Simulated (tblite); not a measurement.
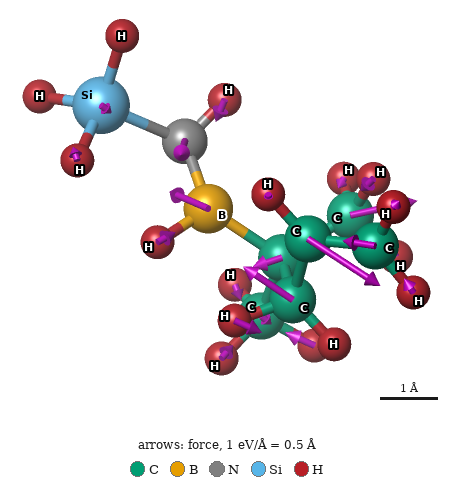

Starting geometry of C6H16BNSi with the computed forces as purple arrows. The picture is a ball-and-stick view, seen from a free direction.

Computed with GFN2-xTB geometry optimisation, gas phase (tblite 0.8.0). 

Is this structure relaxed? If not, where do the atoms go?

Answer. It isn't relaxed: the largest force vector, on a C atom, is 3.15 eV/Å. The final displacements have little in common with the starting forces (cosine between the two patterns 0.25). An H atom moves most after the best rigid fit: 0.77 Å. By element the largest moves are H 0.77 Å, N 0.65 Å, B 0.33 Å, Si 0.29 Å, C 0.26 Å. Some distances before and after: B–N 1.488 → 1.394 Å, N–Si 1.804 → 1.743 Å, C–C 1.480 → 1.533 Å, C–H 1.129 → 1.090 Å. Among the angles between lasting bonds that change: B–N–Si 106.0° → 130.8°, C–C–C 114.2° → 124.9°, C–C–H 122.2° → 114.6°. Among other motions, groups turn about B–C by about 20°. The energy falls by 136.0 kJ/mol in 100 geometry steps.

Time and hardware: the GFN2-xTB geometry optimisation behind this (25 atoms in its input) took 1.7 s (wall time) on one thread of Arm Neoverse N1, with a peak memory of 0.18 GiB. The host was shared with other jobs, which can slow a run.
